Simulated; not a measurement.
# Calculations on GaH₃

Part 1: Relaxation

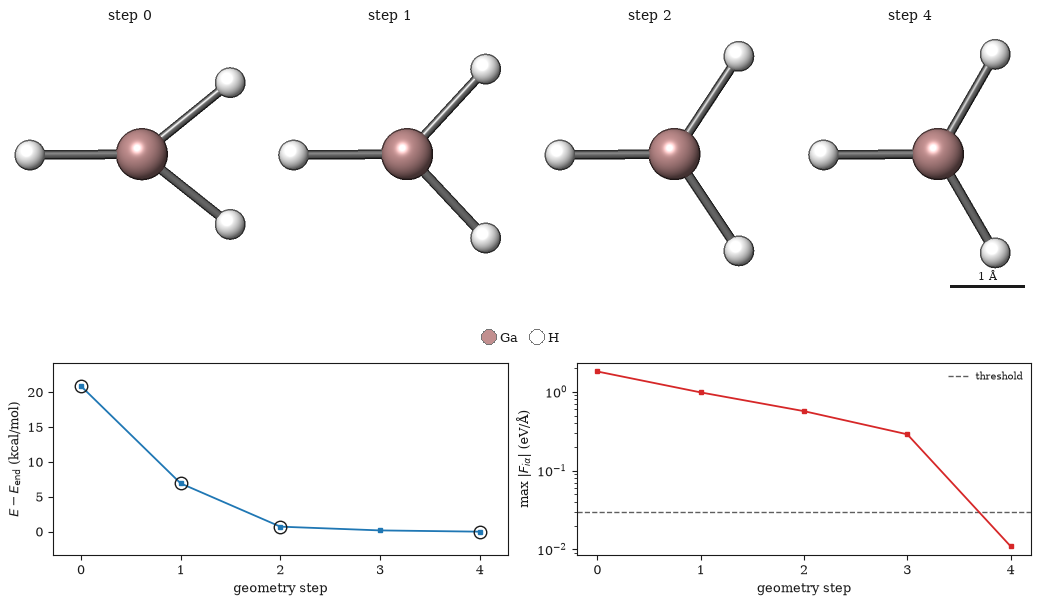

Frames of a relaxation of GaH3, marked on the history of the run. Style: ball-and-stick. Shown face on.

The run was meant to prepare an end point of a later path (reaction) calculation, from a guessed geometry; whether the relaxed structure still is that end point isn't judged here.

Method: RKS CAM-B3LYP-D4/def2-SVP. (no spin polarisation; force threshold 0.03 eV/Å; at most 50 steps)

What happens along the run?

Answer. The largest moves after the best rigid fit, 0.44 Å, are those of H atoms. Largest moves by element: H 0.44 Å, Ga 0.22 Å. Near-neighbour distances that change, for instance: Ga–H 1.533 → 1.565 Å. Among the angles between lasting bonds that change: H–Ga–H 77.4° → 119.9°, H–Ga–H 141.3° → 120.0°. After 4 geometry steps the energy has fallen by 20.9 kcal/mol. Largest force component: 1.8 eV/Å at the start, 0.011 eV/Å at the end. From step 0 to 1: H atoms move most (0.20 Å), energy −14.0 kcal/mol. From step 1 to 2: H atoms move most (0.20 Å), energy −6.21 kcal/mol. From step 2 to 4: H atoms move most (0.06 Å), energy −0.72 kcal/mol.

Part 2: Relaxation

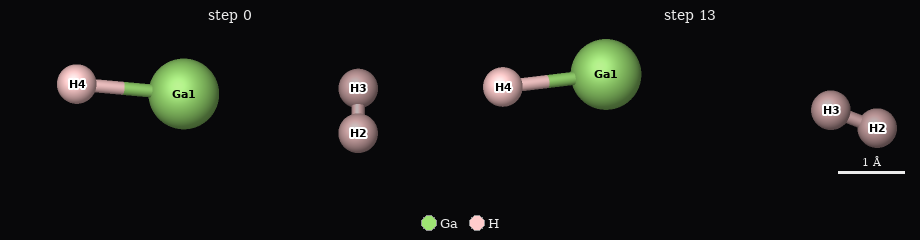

The structure of GaH$_{3}$ before (left) and after (right) a relaxation, at one scale.

Style: ball-and-stick. Shown at a tilt.

The run was meant to prepare an end point of a later path (reaction) calculation, from a guessed geometry; whether the relaxed structure still is that end point isn't judged here.

All numbers below come from RKS CAM-B3LYP-D4/def2-SVP. Settings: no spin polarisation; force threshold 0.03 eV/Å; at most 50 steps.

> Summarise the run.

H2 moves most after the best rigid fit: 0.95 Å. Largest moves by element: H 0.95 Å, Ga 0.65 Å. Near-neighbour distances that change, for instance: H2–H3 0.717 → 0.765 Å, Ga1–H4 1.699 → 1.677 Å. After 11 accepted moves (13 points after the start) the energy has fallen by 35.5 kJ/mol. The largest force component goes from 1.6 to 0.02 eV/Å. The line search rejected the trial steps at points 5, 11 of the run, counted from 0. The forces were under the threshold at step 8 (counted from 0), but the run went on from there. The run took 11 s on 1 thread of Arm Neoverse V2, on a shared host, peak memory 0.092 GiB.

Limits of the set-up: the start holds two separate molecules, 2.8 Å apart at their closest, whose relative position is a soft coordinate.

Part 3: Path

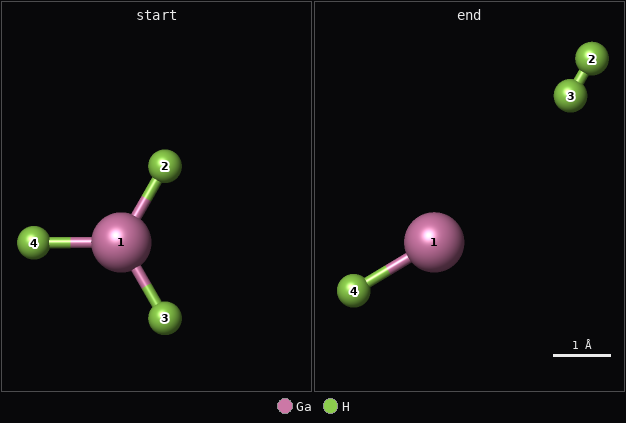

The two relaxed end points of a path for GaH3. A ball-and-stick model, seen face on.

Computed with an electronic-structure code, RKS CAM-B3LYP-D4/def2-SVP.

Run with 7 movable images; climbing image; force threshold 0.05 eV/Å; iteration limit 60.

Start:
```xyz
4

Ga    0.3944    0.0000    0.2277
H     0.3951    0.0000    1.7923
H     1.7497    0.0000   -0.5539
H    -0.9606    0.0000   -0.5546
```

End:
```xyz
4

Ga   -0.7001   -0.0015   -0.9058
H     2.4849    0.0005    2.0090
H     2.0252    0.0005    1.3981
H    -2.2313    0.0005   -1.5898
```

What barrier does the band find between them, and by what path?

Forward barrier 2.65 eV, backward barrier 1.68 eV, with image 2 at the top; the reaction energy is +0.97 eV. Breaking: Ga1–H2 (1.56 → 1.81 at the top → 4.32 Å), Ga1–H3 (1.56 → 1.56 at the top → 3.57 Å). Forming: H2–H3 (2.71 → 1.43 at the top → 0.76 Å). The band is converged. At the top, the vibrational analysis gives one imaginary mode (1295i cm⁻¹), as a transition state must have.

Energies of the converged images:

```tsv
image	path (Å)	E (eV)
0	0.00	0.000
1	0.70	0.964
2	1.40	2.646
3	2.09	1.037
4	2.77	0.920
5	3.46	0.951
6	4.14	0.968
7	4.83	0.973
8	5.51	0.971
```

The geometry at the top of the path:

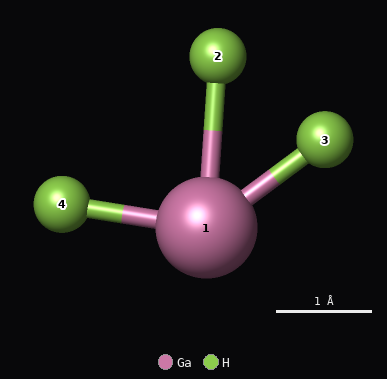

The run took 99 s on 1 thread of Arm Neoverse V2 (shared host), peak memory 0.096 GiB.
